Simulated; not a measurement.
# In2O (model cell, started as cuprite): from the cell to its phonons, part 2 of 2

The cell of In2O (model cell, started as cuprite) is at rest. What are its phonons? After the zone centre comes a 2×2×2 q mesh on a 8×8×8 k mesh.

DFT PBEsol, scalar-relativistic, plane waves, PAW.

So far. Step 2 (Modes at Γ): Before it was imposed, the acoustic sum rule was missed by 1.0e-5 eV/Å². Small misses are needed for a sound result but don't prove that mesh and cutoff are converged. The lowest optical mode is imaginary, 86.7i cm⁻¹, so the energy falls along it.

The structure was built from a prototype and need not be the compound's stable phase.

### 3. Response at finite wavevector

Stability and thermal properties need the whole zone. Linear response on a 2×2×2 q mesh gives force constants as far as a supercell of that size would.

File input.yaml:

```yaml
crystal:
  lattice:
    - [5.0239327562, 0.0, 0.0]
    - [0.0, 5.0239327562, 0.0]
    - [0.0, 0.0, 5.0239327562]
  atoms:
    - { symbol: O, position: [0.0, 0.0, 0.0] }
    - { symbol: O, position: [0.5, 0.5, 0.5] }
    - { symbol: In, position: [0.25, 0.25, 0.25] }
    - { symbol: In, position: [0.75, 0.75, 0.25] }
    - { symbol: In, position: [0.75, 0.25, 0.75] }
    - { symbol: In, position: [0.25, 0.75, 0.75] }
kpoints:
  mp_grid: { grid: [8, 8, 8] }
hamiltonian:
  xc: pbesol
scf:
  occupations: { method: methfessel_paxton, width: 0.2 }
output:
  eigenvalues: true
phonons:
  method: dfpt
  qmesh: [2, 2, 2]
  temperatures: { t_max: 1000, t_step: 50 }
  qpath:
    path:
      - [[0.0, 0.0, 0.0], [0.0, 0.5, 0.0], [0.5, 0.5, 0.0], [0.0, 0.0, 0.0], [0.5, 0.5, 0.5], [0.0, 0.5, 0.0]]
      - [[0.5, 0.5, 0.5], [0.5, 0.5, 0.0]]
    npoints: 10
```

On the command line:

```bash
$ dft run input.yaml --threads 8 --pin off --max-ram 14336MiB --backend cpu --events-out ev --progress --plain --runs-dir out
```

Numbers of over 12 decimals in the logs are rounded to 6 here.

What it wrote:

```text
Warning: phonons: the dynamical matrix that this run interpolates holds no multipole term above the dipole-dipole one, and a site of this crystal is no centre of inversion, so its interpolated transverse optical and acoustic branches and sound speeds can stay off near Gamma, and the density of states and the thermodynamics with them. What a run solves at a wave vector of phonons.qpoints, Gamma apart, where the deck admits one, is free of this, and under fd what a larger phonons.supercell samples
[...]
Crystal: 6 atoms, lattice volume = 126.804 Å³
Basis set: ecut = 420 eV, 2517 PW (Γ), exchange–correlation on 72×72×72 points (8 copies of the dense FFT grid, shifted against one another)
Bands: 39, of which v1, the nominal top of the filled ones, is band 32 counted from 1 (31 counted from 0)
Symmetry: 48 space group operations
k-points: 35 of 512
[...]
SCF iter   1: F=—  HF=-23220.107093 eV  |F-HF|=—  |Δ(HF+E_count)|=         —  Δρ=1.05e-2  dr2=1.05e-1  ethr=1.77e-3  ⟨swp⟩=7.0  Hψ=5558  notcnv=0
[...]
SCF iter  10: F=-23220.081315 eV  HF=-23220.081315 eV  |F-HF|=3.64e-12  |Δ(HF+E_count)|=  3.64e-12  S|Δr|=    0.00e0  Δρ=3.52e-8  dr2=2.80e-12  ethr=1.00e-12  ⟨swp⟩=9.7  Hψ=6128  notcnv=0
SCF 1 converged in 10 iterations: F = -23220.081315 eV  dr2 = 2.80e-12
[...]
iter 1 solved again at ethr=1.68e-8 eV; its pass at ethr=3.10e-3 eV (dr2=1.07e-5 eV) is discarded
SCF iter   1: F=—  HF=-23220.081312 eV  |F-HF|=—  |Δ(HF+E_count)|=         —  Δρ=2.28e-7  dr2=3.72e-11  ethr=1.68e-8  ⟨swp⟩=3.5  Hψ=9546  notcnv=0
eigensolver tolerance schedule: the retry pair's looser diagonalisation over-reported the residual by 288201.45 of it (diagonalisation noise at an unbounded share of the residual, at the tolerance the schedule requests for it); recorded, not acted on — ethr = c·dr2/N_el stays at c = 1.0e-1
[...]
SCF iter   2: F=—  HF=-23220.081315 eV  |F-HF|=—  |Δ(HF+E_count)|=   3.46e-6  S|Δr|=    0.00e0  Δρ=1.49e-7  dr2=2.04e-11  ethr=1.00e-12  ⟨swp⟩=3.1  Hψ=3440  notcnv=0
SCF iter   3: F=-23220.081315 eV  HF=-23220.081315 eV  |F-HF|=1.09e-11  |Δ(HF+E_count)|=    0.00e0  S|Δr|=    0.00e0  Δρ=9.40e-8  dr2=8.66e-12  ethr=1.00e-12  ⟨swp⟩=4.1  Hψ=3981  notcnv=0
SCF 2 converged in 3 iterations: F = -23220.081315 eV  dr2 = 8.66e-12
phonons: the bands overlap, so this run is a metal and interpolates without the dipole-dipole term. If the crystal is really an insulator or semiconductor, its LO-TO splitting is missing
NSCF: frozen V_eff on 35 k-points
[...]
DFPT response loops at q = (0, 0, 0) (fractional): preconditioner auto → Kerker (q_TF=auto, 2.434 Å⁻¹) (partly filled bands, converged f_vac=0.000); β = 1.00, the filter's whole step (`scf.mixing.beta` (0.50) is not read by the response loops under this deck's `scf.mixing.preconditioner`; to damp them name `kerker` or `kerker_dos`, under which they read `scf.mixing.beta`, and type it under 1.00, their step now; both keys bind the ground state too); Broyden in place of MSR1
[...]
SCF converged after 10 iterations
[...]
Free energy (F): -23220.081315 eV
[...]
Internal energy: -23220.089060 eV  (E = F + TS)
E sigma→0 (E₀):  -23220.083252 eV
Entropy (-TS):   0.007744 eV (1.291 meV/atom)
Fermi energy:    8.846321 eV
[...]
--- Band table (eV; the first three rows and the last of 35) ---
  k-point 0: bands = [... 28 lower, 3.9810, 7.0398, 7.0398, 10.2000, 10.2000, 10.2000, 12.3530, 12.3530, ... 3 higher]
  k-point 1: bands = [... 28 lower, 4.2981, 7.1549, 7.2714, 10.0001, 10.1113, 10.1113, 11.7973, 12.2075, ... 3 higher]
  k-point 2: bands = [... 28 lower, 4.9540, 7.4958, 7.5365, 9.9080, 9.9080, 9.9297, 10.7599, 11.9247, ... 3 higher]
  k-point 34: bands = [... 28 lower, 8.0979, 8.1364, 8.1364, 8.1364, 8.5423, 8.5423, 8.5423, 10.9316, ... 3 higher]
--- Phonons (Γ-DFPT): 2 representative perturbations + reference (Σ response iterations 7) ---
  ASR residual: 1.409e-5 → 0.000e0 eV/Å²; symmetrization residual: 3.128e-6 eV/Å²
  ASR residual per site (eV/Å²): 1.41e-5 1.41e-5 4.28e-6 4.28e-6 4.28e-6 4.28e-6
[...]
--- Phonons (arbitrary-q DFPT): 4 irreducible q on the 2×2×2 mesh ---
  q = [0.0000, 0.0000, 0.0000] (star 1, of the zone-centre solve; hermiticity 1.27e-6, symmetrization 1.03e-12): -86.65 -86.65 -86.65 -80.65 -80.65 -80.65 -79.78 -79.78 -0.00 -0.00 0.00 179.08 179.08 179.08 215.06 314.06 314.06 314.06
  q = [0.0000, 0.0000, -0.5000] (star 3, 4 solved perturbations in 610 linear systems a pass and spin channel, the states on 260 of 512 k-point pairs; hermiticity 1.16e-6, symmetrization 2.01e-12): -208.70 -208.70 -91.73 -91.73 -80.63 -80.63 -60.82 -60.82 -40.59 -40.59 -32.16 -32.16 117.75 117.75 243.43 243.43 330.01 330.01
[...]
sum rule: each row above includes the acoustic sum rule's correction from the zone centre's row sums; it moved no ω² by more than (0.49 cm⁻¹)²
  mesh force constants: q→R imaginary residual 2.68e-17; ASR residual 1.409e-5 → 0.000e0 eV/Å²; symmetrization residual 7.994e-15 eV/Å²
  interpolated dispersion: 62 rows × 18 modes
  density of states and harmonic sums: on the 12×12×12 q-mesh, interpolated from the force constants of a 2×2×2 supercell (no non-analytic term)
  largest difference from the sums on the solved wave vectors: F 1.57e-1 eV, S 1.86e-4 and C_V 4.14e-5 eV/K
  zero-point energy: 0.091846 eV/cell   skipped modes (ω ≤ 0): 800, of them read as no rigid motion or as one in doubt: 797 (9.542e0 modes/cell left out, lowest -208.70 cm⁻¹)   left out of the sums: 5.30e-1 of the cell's modes: C_V's classical limit lies that fraction below 3 k_B per atom; for a crystal, a wire or a layer, F and S can be off by more, and a phonons.interpolated_qmesh denser along its periods is the remedy for the sampling
```

Run time: 2.2 min. Hardware: 8 threads of Intel Xeon Platinum 8488C (Sapphire Rapids), shared host; peak memory 3.5 GiB; 15 min of CPU time.

This step gave:

| Item | Value |
| --- | --- |
| sum-rule residual before enforcement | 1.41e-5 eV/Å² |
| lowest frequency on the path | -208.7 cm⁻¹ |
| highest frequency on the path or at a solved wavevector | 348.1 cm⁻¹ |
| lowest mode on the q mesh (acoustic modes at Γ apart) | -208.7 cm⁻¹ |

Frequencies (cm⁻¹) solved at each irreducible wavevector; negative means imaginary. Frequencies by wavevector, by row:

| q in reciprocal lattice units | star | mode 1 | mode 2 | mode 3 | mode 4 | mode 16 | mode 17 | mode 18 |
| --- | --- | --- | --- | --- | --- | --- | --- | --- |
| 0 0 0 | 1 | -86.7 | -86.7 | -86.7 | -80.7 | 314.1 | 314.1 | 314.1 |
| 0 0 -0.5 | 3 | -208.7 | -208.7 | -91.7 | -91.7 | 243.4 | 330 | 330 |
| 0 -0.5 -0.5 | 3 | -152.3 | -152.3 | -135.2 | -135.2 | 218.5 | 346 | 346 |
| -0.5 -0.5 -0.5 | 1 | -93 | -93 | -93 | -82.9 | 347.5 | 347.5 | 347.5 |

Interpolated from a 2×2×2 q mesh. Phonon branches along the path, in cm⁻¹:

| point | branch 1 | branch 2 | branch 3 | branch 4 | branch 15 | branch 16 | branch 17 | branch 18 |
| --- | --- | --- | --- | --- | --- | --- | --- | --- |
| Γ | -87 | -87 | -87 | -81 | 215 | 314 | 314 | 314 |
| X | -209 | -209 | -92 | -92 | 243 | 243 | 330 | 330 |
| M | -152 | -152 | -135 | -135 | 218 | 218 | 346 | 346 |
| Γ | -87 | -87 | -87 | -81 | 215 | 314 | 314 | 314 |
| R | -93 | -93 | -93 | -83 | 222 | 348 | 348 | 348 |
| X | -209 | -209 | -92 | -92 | 243 | 243 | 330 | 330 |
| jump to R | -93 | -93 | -93 | -83 | 222 | 348 | 348 | 348 |
| M | -152 | -152 | -135 | -135 | 218 | 218 | 346 | 346 |

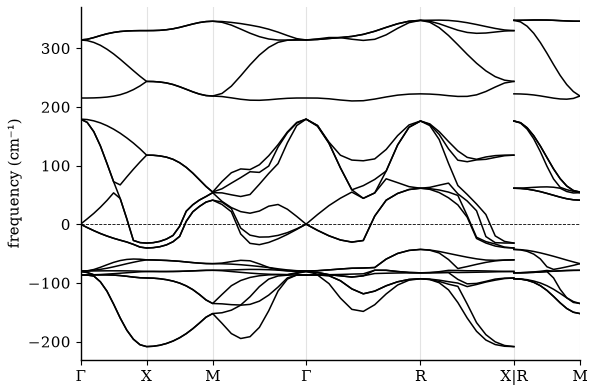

Phonon branches along the path.

The phonon density of states has structure finer than the step of the table below, so its rows give means over 50 cm⁻¹, whole bins alone (the curve runs from -208 to 348 cm⁻¹). Peaks (cm⁻¹: height): -77.5: 0.220, -27.5: 0.0820, 37.5: 0.0508, 107.5: 0.054, 217.5: 0.0828, 327.5: 0.0876.

Tetrahedra on a 12×12×12 mesh, mean over bins of 5 cm-1. Interpolated from a 2×2×2 q mesh. Phonon density of states against wavenumber; means over each step:

| wavenumber (cm⁻¹) | phonon density of states (1/cm⁻¹/cell) |
| --- | --- |
| -150 | 0.0214 |
| -100 | 0.0876 |
| -50 | 0.0547 |
| 0 | 0.0281 |
| 50 | 0.0343 |
| 100 | 0.0351 |
| 150 | 0.00736 |
| 200 | 0.0180 |
| 250 | 0.0106 |
| 300 | 0.0180 |

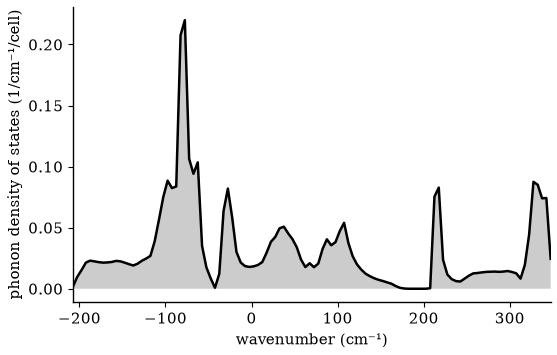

Phonon density of states against wavenumber.

The partial phonon density of states has structure finer than the step of the table below, so its rows give means over 50 cm⁻¹, whole bins alone (the curve runs from -216 to 367 cm⁻¹). Peaks (cm⁻¹: height): In -80.4: 0.200, -29.0: 0.0665, 37.0: 0.0408, 216.7: 0.0577; O -186.7: 0.0241, -109.7: 0.0169, 106.7: 0.0240, 330.4: 0.0606.

Phonopy on the run's constants, 11x11x11 mesh, Gaussian sigma 4.2 cm-1. Interpolated from a 2×2×2 q mesh. Table of partial phonon density of states by wavenumber; means over each step; values in 1/cm⁻¹/cell:

| wavenumber (cm⁻¹) | In | O |
| --- | --- | --- |
| -150 | 0.00535 | 0.0152 |
| -100 | 0.0773 | 0.0107 |
| -50 | 0.0528 | 0.00292 |
| 0 | 0.0231 | 0.00308 |
| 50 | 0.0275 | 0.00821 |
| 100 | 0.0180 | 0.0164 |
| 150 | 0.00139 | 0.00571 |
| 200 | 0.0153 | 0.00247 |
| 250 | 0.00560 | 0.00563 |
| 300 | 0.00518 | 0.0132 |

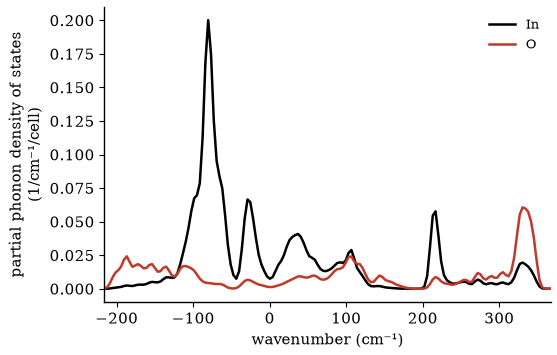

Partial phonon density of states, plotted against wavenumber.

Symmetry leaves 4 wavevectors to solve. The lowest mode among them, the acoustic zeros apart, lies at q = (0, 0, -0.5) and is imaginary, 208.7i cm⁻¹, so the energy falls along it.

### 4. Outcome

```
space group (within 0.01 Å)                             : Pn-3m
volume per atom                                         : 21.1 Å³
electronic character                                    : no gap on this mesh
highest optical mode at the zone centre (no LO-TO term) : 314 cm⁻¹
lowest optical zone-centre mode                         : -86.7 cm⁻¹
lowest mode on the q mesh (acoustic modes at Γ apart)   : -209 cm⁻¹
highest frequency on the path or at a solved wavevector : 348 cm⁻¹
imaginary modes on the 2×2×2 q mesh                     : yes
```

**Reading.** Modes are clearly imaginary (beyond 10i cm⁻¹) at 4 of the 4 irreducible wavevectors, most at q = (0, 0, -0.5) (208.7i cm⁻¹), so this structure is not a minimum of the energy. The optical modes at Γ span -87 to 314 cm⁻¹ (negative means imaginary). The highest mode in this list at Γ, 314.1 cm⁻¹, is mostly motion of O (71 % of the kinetic energy). With no gap, or one that is small against the smearing, the frequencies hang on the k mesh and the smearing, most of all near Kohn anomalies. A phonon run warned that its eigensolver left some bands unconverged in a pass. The starting cell was built on a prototype and not taken from a measurement, so the phase need not exist. These are harmonic frequencies at zero temperature: anharmonic shifts, linewidths and thermal expansion are left out.

[Logs are printed without paths, hosts, clocks, repeated set-up lines and the standing remarks that a program may print on its own settings, such as how far it seeks lower states.]

[Hosts, paths, dates, database ids (printed as entryN), source tags and the programs' standing remarks are cut or masked in the printed files.]
